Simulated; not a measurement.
**SnHClOF$_{2}$: frequency calculation**

- system: SnHClOF$_{2}$, SMILES [OH][Sn]([F])([F])[Cl]
- method: HF/STO-3G, RHF

The geometry was optimised with HF/STO-3G. Figures and captions count atoms from 1; the log counts them from 0 in places.

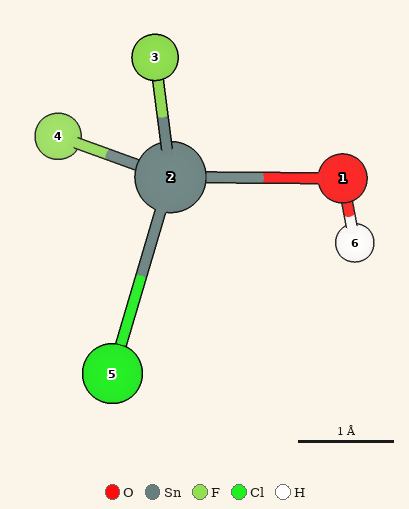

Fig. 1: The structure (ball-and-stick view, seen at a tilt; atoms are numbered from 1 in the order of the input). Sticks mark near contacts.

Input file
```yaml
crystal:
  periodic: [false, false, false]
  atoms:
    - {symbol: O, position_ang: [-0.433725, 0.328344, 1.467798]}
    - {symbol: Sn, position_ang: [0.266287, -0.220365, -0.219708]}
    - {symbol: F, position_ang: [2.004045, -0.853284, 0.036614]}
    - {symbol: F, position_ang: [-0.773086, -1.562390, -0.998985]}
    - {symbol: Cl, position_ang: [0.317908, 1.544460, -1.695564]}
    - {symbol: H, position_ang: [-1.339430, 0.699034, 1.363746]}
basis:
  gaussian: {orbitals: STO-3G}
hamiltonian: {xc: hf}
phonons: {temperatures: {t_min: 298.15, t_max: 298.15, t_step: 1}}
```

Command:
```bash
dft run job.yaml --threads 1 --pin off --max-ram 3480MiB --events-out events.jsonl --progress --plain --runs-dir runs
```

What the program printed
```
Functional definition: HF
  name "HF"
  exchange = exact_x
  correlation = 0
750 factors; integrals over basis functions are off by at most 9.1e-6 eV
mean field evaluation 1: about -181998.7694 eV, gradient 2.7e1 eV
mean field evaluation 2: about -181998.8435 eV, gradient 2.7e1 eV
mean field evaluation 4: about -182002.6427 eV, gradient 1.8e0 eV
mean field evaluation 8: about -182002.6612 eV, gradient 8.6e-5 eV
mean field -182002.66121563 eV, -6688.4744338398 hartree, gradient 5.5e-6 eV, S^2 0.000000; 0 other end points of the search recorded, 0 dependent functions left out
the calculation of the forces begins
reference -182002.66121563 eV, -6688.4744338398 hartree; 47, 47 occupied and 5, 5 virtual orbitals, 750 factors
these checks for a lower state are left out or cut short: stability, starts, cluster_reference, orbital_swaps, neighbouring_geometries, increment
750 factors; integrals over basis functions are off by at most 9.1e-6 eV
mean field evaluation 16: about -182002.6610 eV, gradient 7.4e-4 eV
mean field -182002.66102762 eV, -6688.4744269307 hartree, gradient 3.8e-6 eV, S^2 0.000000; 0 other end points of the search recorded, 0 dependent functions left out
[... from here on the field's lines of each further geometry are left out, up to the last ...]
the calculation of the forces begins
reference -182002.66120153 eV, -6688.4744333217 hartree; 47, 47 occupied and 5, 5 virtual orbitals, 750 factors
these checks for a lower state are left out or cut short: stability, starts, cluster_reference, orbital_swaps, neighbouring_geometries, increment
750 factors; integrals over basis functions are off by at most 9.1e-6 eV
mean field -182002.66120201 eV, -6688.4744333392 hartree, gradient 3.8e-6 eV, S^2 0.000000; 0 other end points of the search recorded, 0 dependent functions left out
the calculation of the forces begins
reference -182002.66120201 eV, -6688.4744333392 hartree; 47, 47 occupied and 5, 5 virtual orbitals, 750 factors
Total energy: -182002.66121563 eV, -6688.4744338398 hartree
Atom 0 at    -0.433725     0.328344     1.467798 Å, force    -0.000192     0.000195    -0.000179 eV/Å
Atom 1 at     0.266287    -0.220365    -0.219708 Å, force    -0.000044    -0.000214     0.000054 eV/Å
Atom 2 at     2.004045    -0.853284     0.036614 Å, force    -0.000045     0.000004     0.000027 eV/Å
Atom 3 at    -0.773086    -1.562390    -0.998985 Å, force    -0.000012    -0.000175     0.000048 eV/Å
Atom 4 at     0.317908     1.544460    -1.695564 Å, force    -0.000057     0.000249     0.000163 eV/Å
Atom 5 at    -1.339430     0.699034     1.363746 Å, force     0.000349    -0.000059    -0.000113 eV/Å
Dipole moment:    -0.247525    -0.241619     0.274996 e Å
Vibrations: 119.69 151.72 169.67 183.92 185.83 196.29 435.15 644.66 687.93 706.33 1104.08 4260.36 cm⁻¹, zero-point energy 0.548360 eV
```

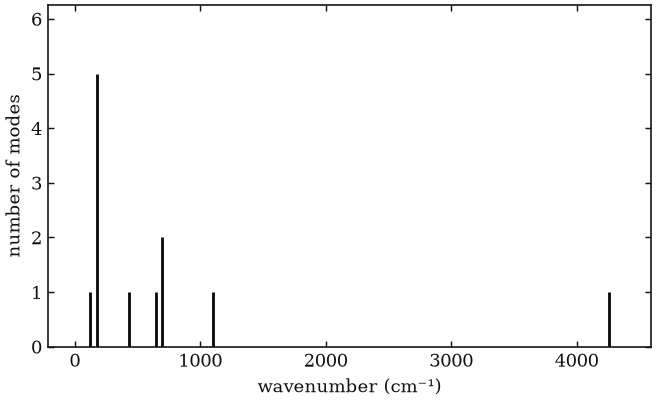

Fig. 2: Harmonic vibrational wavenumbers from the force constants; neighbouring modes closer than 19 cm⁻¹ are counted in one stick. 12 modes from 120 to 4260 cm⁻¹, none imaginary.

Key numbers

| quantity | value |
| --- | --- |
| outcome | converged |
| total energy | −6688.474434 hartree |
| basis functions | 52 |
| largest force | 0.000 eV/Å |
| zero-point energy | 0.020152 hartree |
| dipole moment | 2.12 D |
| wavenumbers, lowest and highest | 120 and 4260 cm⁻¹ |
| hardware | 1 thread of Arm Neoverse V2, 112 GiB of memory available, shared host |
| wall time | 49 s |
| peak memory | 0.14 GiB |
